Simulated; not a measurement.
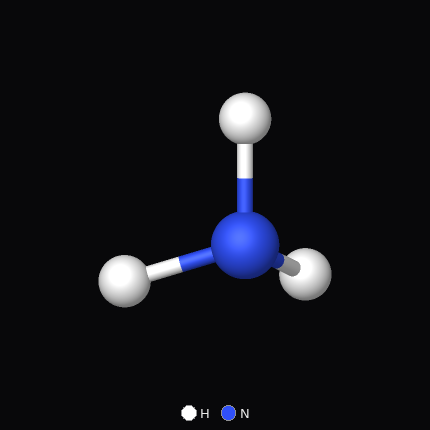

Sticks follow a distance rule. Harmonic vibrations computed with RKS PBE0-D4/def2-TZVP at a stationary point of the same level.

> How many imaginary frequencies does it have?

A minimum: no imaginary frequency, and the lowest mode lies at 1031 cm⁻¹.

> List the wavenumbers.

6 modes: 1031, 1669, 1670, 3503, 3631, 3632 cm⁻¹.

The PBE0-D4/def2-TZVP vibrational analysis behind this (4 atoms in its input) needed 1.5 s of wall time on 8 threads of Arm Neoverse V2. The host was shared, so the time is rough. The program was a development build.
